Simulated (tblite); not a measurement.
## Run report: C$_{2}$H$_{4}$F$_{2}$NaO (charge +1), frequency calculation

System: C$_{2}$H$_{4}$F$_{2}$NaO, charge +1.
Method: GFN2-xTB harmonic vibrations, gas phase (tblite 0.8.0).

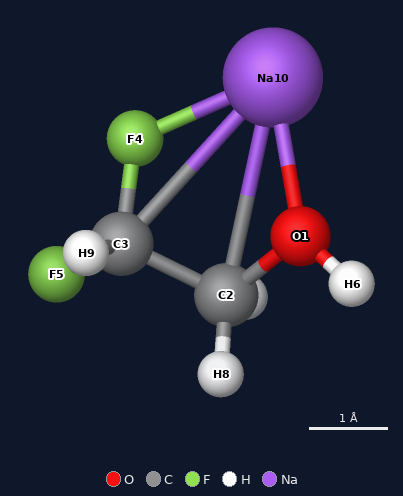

Fig. 1: The structure as given in the input (ball-and-stick view, seen at a tilt; atoms are numbered from 1 in the order of the input). Sticks mark near contacts.

Key numbers:

- outcome: converged
- total energy: −536.1892 eV
- zero-point energy: 39.3680 kcal/mol
- hardware: 1 CPU thread, shared host
- peak memory: 0.6 GiB

Input file:
```
{"job": {"kind": "ir", "xc": "GFN2-xTB", "basis": "xTB"}, "charge": 1, "multiplicity": 1}
O      1.293611    -1.194802    -0.241608
C      0.126717    -0.497373    -0.653471
C     -0.508138     0.149330     0.573965
F      0.511899     0.743055     1.309931
F     -1.326970     1.133291     0.225077
H      1.382966    -1.966254    -0.816644
H      0.386579     0.303859    -1.360674
H     -0.612246    -1.161255    -1.113636
H     -1.021405    -0.546099     1.252360
Na     2.363435     0.067252     1.109633
```

The first line tells a small driver script what to run in tblite; the rest is the geometry in Å.

Command:
```bash
OMP_NUM_THREADS=1 python <driver script> task.json out
```

The program's output:
```
mode    cm-1     km/mol
  1      49.0      7.71
  2     100.7      3.45
  3     156.8     14.09
  4     195.5     20.52
  5     258.6      7.91
  6     302.6    240.63
  7     417.3     17.30
  8     494.3     22.35
  9     521.3     14.38
 10     838.5     51.69
 11     987.9    181.93
 12    1050.0     17.81
 13    1093.1    118.30
 14    1133.1     89.66
 15    1186.2     24.99
 16    1230.2     50.30
 17    1240.4     16.91
 18    1255.0     33.64
 19    1339.7     37.06
 20    1437.5     10.91
 21    2886.3      0.38
 22    2900.3     16.56
 23    2954.0      3.18
 24    3510.4     80.29
ZPE 164.716  H(298)-E 186.845  G(298)-E 81.578 kJ/mol  S 353.07 J/(mol K)
```

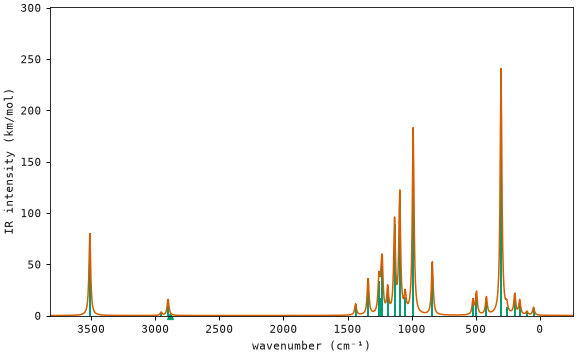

Fig. 2: Harmonic infrared spectrum, unscaled: sticks (degenerate modes added up, dark ones marked on the axis) with a Lorentzian envelope of 16 cm⁻¹ full width, scaled to the tallest stick. 24 modes from 49 to 3510 cm⁻¹, none imaginary. The strongest line is at 303 cm⁻¹ (241 km/mol).

Run time: the GFN2-xTB harmonic vibrations run behind this (10 atoms in its input) needed 0.23 s on one thread of Arm Neoverse V1. The machine was shared with other jobs, which can slow a run.
